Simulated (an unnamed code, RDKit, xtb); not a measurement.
# C6H5OPS: ranking a sample of isomers, part 2 of 2

A sample of isomers of C6H5OPS is drawn. Aim: find which of them has the lowest free energy at 298.15 K, then its properties. The sample is small against all isomers, and the most stable one of this formula need not be in it.

xtb, the unnamed code and PySCF; isolated molecules.

### Step 7. Harmonic analysis of the finalists

The lowest few in one piece go on as finalists. In this search the thermal terms come from GFN2-xTB at its own nearest minimum. The first, c844a:

start.xyz reads:

```xyz
14
c844a
C      0.708034     1.335766     2.888868
C     -0.204374     0.745011     2.341388
C     -1.261797     0.060312     1.706866
C     -3.030458    -1.563658     0.810047
C     -3.301996    -0.373044     0.178158
C     -4.514778     1.040444    -1.301981
O     -4.305522    -0.223702    -0.698793
P     -1.675476    -1.608224     1.939250
S     -2.249975     0.966458     0.583581
H      1.514552     1.849910     3.375645
H     -3.654127    -2.434192     0.596054
H     -3.631284     1.354785    -1.885193
H     -5.374450     0.929760    -1.974549
H     -4.739210     1.811369    -0.543822
```

Launch:

```bash
$ xtb start.xyz --gfn 2 --ohess tight
```

The program printed, shortened:

```text
* xtb version 6.7.1
[...]
          :  # basis functions                  53          :
[...]
          :  # electrons                        46          :
[...]
          :  Hamiltonian                  GFN2-xTB          :
[...]
          :  net charge                          0          :
          :  unpaired electrons                  0          :
[...]
   *** convergence criteria satisfied after 13 iterations ***
[...]
   *** GEOMETRY OPTIMIZATION CONVERGED AFTER 8 ITERATIONS ***
[...]
   *** convergence criteria satisfied after 3 iterations ***
[...]
         ::                     SUMMARY                     ::
         :::::::::::::::::::::::::::::::::::::::::::::::::::::
         :: total energy             -25.124592141654 Eh    ::
         :: gradient norm              0.000409766327 Eh/a0 ::
         :: HOMO-LUMO gap              2.449603419647 eV    ::
         ::.................................................::
         :: SCC energy               -25.483356571573 Eh    ::
         :: -> isotropic ES            0.015765934915 Eh    ::
         :: -> anisotropic ES          0.001182279037 Eh    ::
         :: -> anisotropic XC          0.012469223183 Eh    ::
         :: -> dispersion             -0.013875946789 Eh    ::
         :: repulsion energy           0.358764429919 Eh    ::
         :: add. restraining           0.000000000000 Eh    ::
         :: total charge              -0.000000000000 e     ::
         :::::::::::::::::::::::::::::::::::::::::::::::::::::
[...]
        23        2.0000           -0.3665221              -9.9736 (HOMO)
        24                         -0.2765008              -7.5240 (LUMO)
[...]
molecular dipole:
                 x           y           z       tot (Debye)
 q only:       -0.291       0.422      -0.384
   full:       -0.439       0.623      -0.574       2.425
molecular quadrupole (traceless):
[...]
          | TOTAL ENERGY              -25.124592141648 Eh   |
          | TOTAL ENTHALPY            -25.024455416483 Eh   |
          | TOTAL FREE ENERGY         -25.070497580314 Eh   |
          | GRADIENT NORM               0.000409574506 Eh/α |
[...]
```

### Step 8. Thermal terms of the finalists

As xtb prints them, at 298.15 K, with its own treatment of low modes:

| label | SMILES | spin | lowest mode (cm⁻¹) | zero-point (kcal/mol) | G − E (kcal/mol) |
| --- | --- | --- | --- | --- | --- |
| c844a | C#Cc1pcc(OC)s1 | singlet | 75 | 56.1 | 33.9 |
| c326a | C#Cc1pc(OC)cs1 | singlet | 80 | 56.1 | 34.0 |
| c835a | C#Cc1coc(SC)p1 | singlet | 39 | 56.1 | 33.6 |
| c193a | C#Cc1pcsc1OC | singlet | 80 | 56.1 | 33.9 |

### Step 9. Energies at the top level

Each finalist gets a single point at CCSD(T)/def2-SVP + MP2/def2-TZVPP - MP2/def2-SVP.

c844a, CCSD(T)/def2-SVP:

input.yaml reads:

```yaml
crystal:
  periodic: [false, false, false]
  atoms:
    - {symbol: C, position_ang: [0.708034, 1.335766, 2.888868]}
    - {symbol: C, position_ang: [-0.204374, 0.745011, 2.341388]}
    - {symbol: C, position_ang: [-1.261797, 0.060312, 1.706866]}
    - {symbol: C, position_ang: [-3.030458, -1.563658, 0.810047]}
    - {symbol: C, position_ang: [-3.301996, -0.373044, 0.178158]}
    - {symbol: C, position_ang: [-4.514778, 1.040444, -1.301981]}
    - {symbol: O, position_ang: [-4.305522, -0.223702, -0.698793]}
    - {symbol: P, position_ang: [-1.675476, -1.608224, 1.939250]}
    - {symbol: S, position_ang: [-2.249975, 0.966458, 0.583581]}
    - {symbol: H, position_ang: [1.514552, 1.849910, 3.375645]}
    - {symbol: H, position_ang: [-3.654127, -2.434192, 0.596054]}
    - {symbol: H, position_ang: [-3.631284, 1.354785, -1.885193]}
    - {symbol: H, position_ang: [-5.374450, 0.929760, -1.974549]}
    - {symbol: H, position_ang: [-4.739210, 1.811369, -0.543822]}
basis:
  gaussian: {orbitals: def2-SVP}
correlation: {method: ccsd_t, frozen_orbitals: {S: 5, H: 0, O: 1, P: 5, C: 1}}
```

Launch:

```bash
$ dft run input.yaml --threads 4 --pin off --max-ram 7830MiB --events-out events.jsonl --progress --plain --runs-dir runs
```

The program printed, shortened:

```text
Warning: RAYON_NUM_THREADS=4 ignored (pool sized by the plan → 4); use --threads N
Functional definition: HF
  name "HF"
[...]
1585 factors; integrals over basis functions are off by at most 1.5e-3 eV
[...]
mean field -28372.43754723 eV, -1042.6678483317 hartree, gradient 2.3e-6 eV, S^2 0.000000; 0 other end points of the search recorded, 0 dependent functions left out; unrestricted orbitals would lower it
17 core orbitals not correlated: weight in the atoms' cores, before any rotation towards them, 1.000 or more for the frozen orbitals, at most 0.000 for the correlated occupied ones
reference -28372.43754723 eV, -1042.6678483317 hartree; 23, 23 occupied and 119, 119 virtual orbitals, 1585 factors
second order -32.95701161 eV of doubles, -0.00000000 eV of singles
cycle   1  -32.92232364 eV  change    3.5e-2 eV  update   1.7e-1
[...]
cycle  10  -34.23609005 eV  change   -1.4e-6 eV  update   4.4e-5
perturbative correction -1.55999265 eV, -0.0573286727 hartree
Total energy: -28408.23362994 eV, -1043.9833301078 hartree
```

It took 44 s on 4 threads of Arm Neoverse V2, shared host; peak memory 1.6 GiB.

### Step 10. c844a at MP2/def2-TZVPP

input.yaml: that of step 9 with these lines changed.

```diff
@@ -1 +1,3 @@
+basis:
+  gaussian: {orbitals: def2-TZVPP}
 crystal:
@@ -17,4 +19,2 @@
     - {symbol: H, position_ang: [-4.739210, 1.811369, -0.543822]}
-basis:
-  gaussian: {orbitals: def2-SVP}
-correlation: {method: ccsd_t, frozen_orbitals: {S: 5, H: 0, O: 1, P: 5, C: 1}}
+correlation: {method: mp2, frozen_orbitals: {S: 5, H: 0, O: 1, P: 5, C: 1}}
```

Launch:

```bash
$ dft run input.yaml --threads 4 --pin off --max-ram 7830MiB --events-out events.jsonl --progress --plain --runs-dir runs
```

The program printed:

```text
Warning: RAYON_NUM_THREADS=4 ignored (pool sized by the plan → 4); use --threads N
[... 2 set-up lines as earlier in the session ...]
  exchange = exact_x
  correlation = 0
2262 factors; integrals over basis functions are off by at most 8.1e-4 eV
mean field evaluation 1: about -28383.0612 eV, gradient 4.2e1 eV
mean field evaluation 2: about -28383.8160 eV, gradient 4.2e1 eV
mean field evaluation 4: about -28388.8191 eV, gradient 6.0e0 eV
mean field evaluation 8: about -28388.9526 eV, gradient 5.9e-1 eV
mean field evaluation 16: about -28388.9555 eV, gradient 2.0e-5 eV
mean field -28388.95545043 eV, -1043.2748700781 hartree, gradient 1.8e-6 eV, S^2 0.000000; 0 other end points of the search recorded, 0 dependent functions left out; unrestricted orbitals would lower it
17 core orbitals not correlated: weight in the atoms' cores, before any rotation towards them, 1.000 or more for the frozen orbitals, at most 0.000 for the correlated occupied ones
reference -28388.95545043 eV, -1043.2748700781 hartree; 23, 23 occupied and 331, 331 virtual orbitals, 2262 factors
second order -40.79885422 eV of doubles, -0.00000000 eV of singles
Total energy: -28429.75430465 eV, -1044.7742003163 hartree
```

Wall time 14 s (4 threads of Arm Neoverse V2, shared host); peak memory 1.5 GiB.

### Step 11. c326a at CCSD(T)/def2-SVP

input.yaml reads:

```yaml
crystal:
  periodic: [false, false, false]
  atoms:
    - {symbol: C, position_ang: [0.890306, 0.783897, 2.972516]}
    - {symbol: C, position_ang: [-0.204924, 0.674545, 2.454820]}
    - {symbol: C, position_ang: [-1.475961, 0.546885, 1.852881]}
    - {symbol: C, position_ang: [-3.533175, 0.224739, 0.348546]}
    - {symbol: C, position_ang: [-3.882882, -0.272642, -1.939216]}
    - {symbol: C, position_ang: [-4.028234, 0.499723, 1.605547]}
    - {symbol: O, position_ang: [-4.408386, 0.007780, -0.658535]}
    - {symbol: P, position_ang: [-1.738356, 0.181619, 0.171733]}
    - {symbol: S, position_ang: [-2.878448, 0.766757, 2.846153]}
    - {symbol: H, position_ang: [1.858708, 0.879911, 3.425443]}
    - {symbol: H, position_ang: [-4.739583, -0.416634, -2.610380]}
    - {symbol: H, position_ang: [-3.267617, -1.190809, -1.930638]}
    - {symbol: H, position_ang: [-3.263018, 0.562768, -2.312728]}
    - {symbol: H, position_ang: [-5.090940, 0.554642, 1.844993]}
basis:
  gaussian: {orbitals: def2-SVP}
correlation: {method: ccsd_t, frozen_orbitals: {S: 5, H: 0, O: 1, P: 5, C: 1}}
```

Launch:

```bash
$ dft run input.yaml --threads 4 --pin off --max-ram 7830MiB --events-out events.jsonl --progress --plain --runs-dir runs
```

The program printed, shortened:

```text
Warning: RAYON_NUM_THREADS=4 ignored (pool sized by the plan → 4); use --threads N
[... 2 set-up lines as earlier in the session ...]
[...]
1586 factors; integrals over basis functions are off by at most 1.3e-3 eV
[...]
mean field -28372.34958146 eV, -1042.6646156493 hartree, gradient 2.5e-6 eV, S^2 0.000000; 0 other end points of the search recorded, 0 dependent functions left out; unrestricted orbitals would lower it
17 core orbitals not correlated: weight in the atoms' cores, before any rotation towards them, 1.000 or more for the frozen orbitals, at most 0.000 for the correlated occupied ones
reference -28372.34958146 eV, -1042.6646156493 hartree; 23, 23 occupied and 119, 119 virtual orbitals, 1586 factors
second order -33.03955599 eV of doubles, -0.00000000 eV of singles
cycle   1  -32.97456216 eV  change    6.5e-2 eV  update   1.7e-1
[...]
cycle  12  -34.28987450 eV  change   -1.8e-5 eV  update   1.4e-5
perturbative correction -1.56886311 eV, -0.0576546560 hartree
Total energy: -28408.20831907 eV, -1043.9823999506 hartree
```

Wall time 48 s (4 threads of Arm Neoverse V2, shared host); peak memory 1.6 GiB.

For c844a, c326a, c835a, c193a the log finds that unrestricted Hartree-Fock orbitals lie lower, a sign to watch the closed-shell reference there.

### Step 12. The ranking

Energies in kcal/mol from c844a; G adds the thermal terms to the CCSD(T)/def2-SVP + MP2/def2-TZVPP - MP2/def2-SVP energy. The columns left of the relaxed level are at the tight-binding geometries.

| label | SMILES | spin | GFN2-xTB | HF/STO-3G | r2SCAN-D4/def2-SVP | B3LYP-D3(BJ)/def2-SVP | HF/def2-SVP | MP2/def2-SVP | CCSD(T)/def2-SVP + MP2/def2-TZVPP - MP2/def2-SVP | G | share at equilibrium | T1 |
| --- | --- | --- | --- | --- | --- | --- | --- | --- | --- | --- | --- | --- |
| c844a | C#Cc1pcc(OC)s1 | singlet | 0.0 | 0.0 | 0.0 | 0.0 | 0.0 | 0.0 | 0.0 | 0.0 | 46.7 % | 0.015 |
| c193a | C#Cc1pcsc1OC | singlet | 2.0 | 1.9 | 1.6 | 1.5 | 0.1 | 0.7 | 0.4 | 0.4 | 25.3 % | 0.015 |
| c326a | C#Cc1pc(OC)cs1 | singlet | 0.9 | 0.8 | 1.0 | 0.8 | 2.0 | 0.1 | 0.4 | 0.4 | 24.2 % | 0.014 |
| c835a | C#Cc1coc(SC)p1 | singlet | -1.2 | -7.8 | 1.4 | 0.8 | -1.0 | 0.9 | 1.8 | 1.5 | 3.8 % | 0.015 |

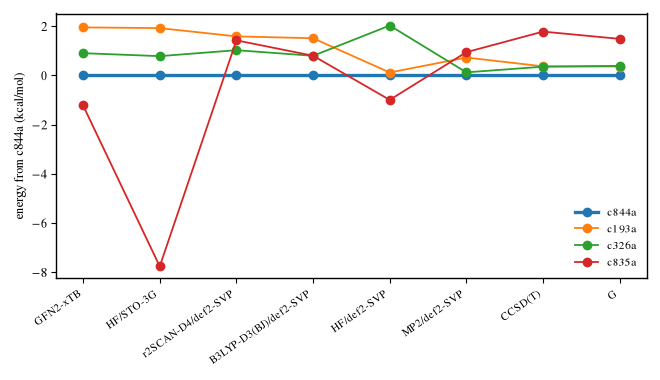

The finalists at each level, measured from c844a.

Lowest found: c844a, `C#Cc1pcc(OC)s1`, a singlet. Bond lengths: C1–C2 1.217 Å, C2–C3 1.411 Å, C4–C5 1.375 Å, C5–O7 1.341 Å, C6–O7 1.416 Å, C3–P8 1.735 Å, C4–P8 1.764 Å, C3–S9 1.749 Å, C5–S9 1.751 Å, C1–H10 1.073 Å, C4–H11 1.092 Å, C6–H12 1.104 Å, C6–H13 1.097 Å, C6–H14 1.104 Å. Some angles: C1–C2–C3 180.0°, C2–C3–P8 125.8°, C2–C3–S9 117.4°, P8–C3–S9 116.7°, C4–C5–O7 123.0°, C4–C5–S9 115.9°, O7–C5–S9 121.1°, C5–C4–P8 117.9°, C5–O7–C6 119.2°, C3–P8–C4 94.2°.

```xyz
14

C     0.7080    1.3358    2.8889
C    -0.2044    0.7450    2.3414
C    -1.2618    0.0603    1.7069
C    -3.0305   -1.5637    0.8100
C    -3.3020   -0.3730    0.1782
C    -4.5148    1.0404   -1.3020
O    -4.3055   -0.2237   -0.6988
P    -1.6755   -1.6082    1.9392
S    -2.2500    0.9665    0.5836
H     1.5146    1.8499    3.3756
H    -3.6541   -2.4342    0.5961
H    -3.6313    1.3548   -1.8852
H    -5.3745    0.9298   -1.9745
H    -4.7392    1.8114   -0.5438
```

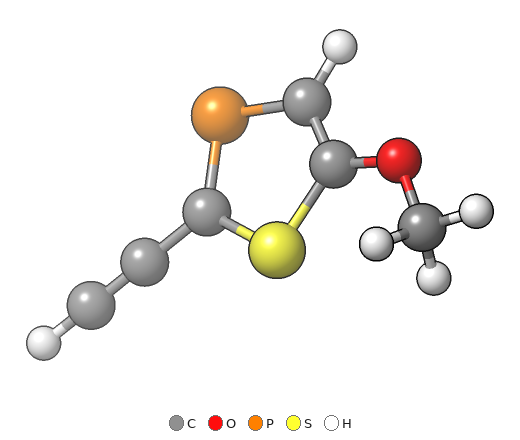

The lowest structure found, seen from a chosen angle (carbon grey, oxygen red, phosphorus orange, sulfur yellow, hydrogen white).

### Step 13. What came out

What follows sums up all 2 parts.

| quantity | value |
| --- | --- |
| lowest structure found | C#Cc1pcc(OC)s1, singlet |
| next finalist | C#Cc1pcsc1OC, singlet, 0.4 kcal/mol higher in G |
| share at equilibrium, among the finalists | 46.7 % |
| funnel | 6 starts, 6 minima at GFN2-xTB, 9 screening runs, 4 relaxed, 4 ranked |

The search ends on `C#Cc1pcc(OC)s1`. Its margin of 0.4 kcal/mol is inside the likely error of CCSD(T)/def2-SVP + MP2/def2-TZVPP - MP2/def2-SVP with harmonic terms (about 1.5 kcal/mol), so the order of the first two is not settled. r2SCAN-D4/def2-SVP, B3LYP-D3(BJ)/def2-SVP and MP2/def2-SVP already put its bonding pattern lowest among the structures in one piece; GFN2-xTB, HF/STO-3G and HF/def2-SVP favour the singlet C#Cc1coc(SC)p1. Lowest found is not proven lowest: the search is finite, and each finalist counts with one conformer. Only 4 drawn patterns were tried, so whole families of isomers are missing, and the result ranks this sample alone.
